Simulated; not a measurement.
The californium ion Cf²⁺ in the configuration [Rn] 5f10. It is put inside a hard spherical wall of varying radius. The calculation used the in-house radial solver at this level: scalar-relativistic Kohn-Sham, PBE, spin-unpolarised, spherical densities, finite nucleus. Wanted, and plotted below: the outer orbital energies, on a scale that is linear within ±10 eV and logarithmic beyond.

The levels rise as the wall closes in: 5f goes from −18.3 eV at 12 bohr to 29.1 eV at 2 bohr and passes zero between 3 and 2.5 bohr. On compression 6d drops below 7s between 5 and 4 bohr; the level of higher l rises less. The fastest to rise is 7p (by 236.0 eV), the slowest 6s (by 45.2 eV): the wall presses hardest on the most extended orbitals.

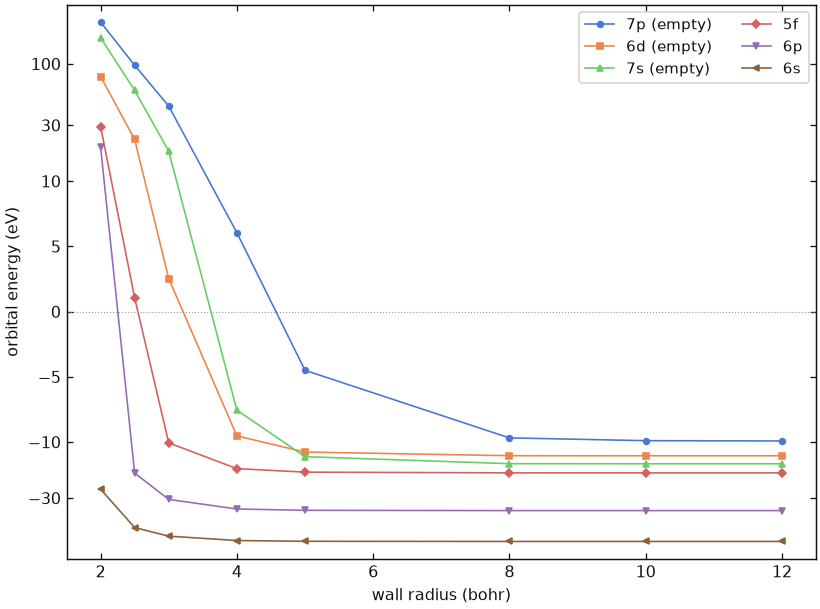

Timing: 8 timed runs behind this took 0.14 to 0.18 s of wall time each (median 0.17 s), on one thread (processor not recorded).
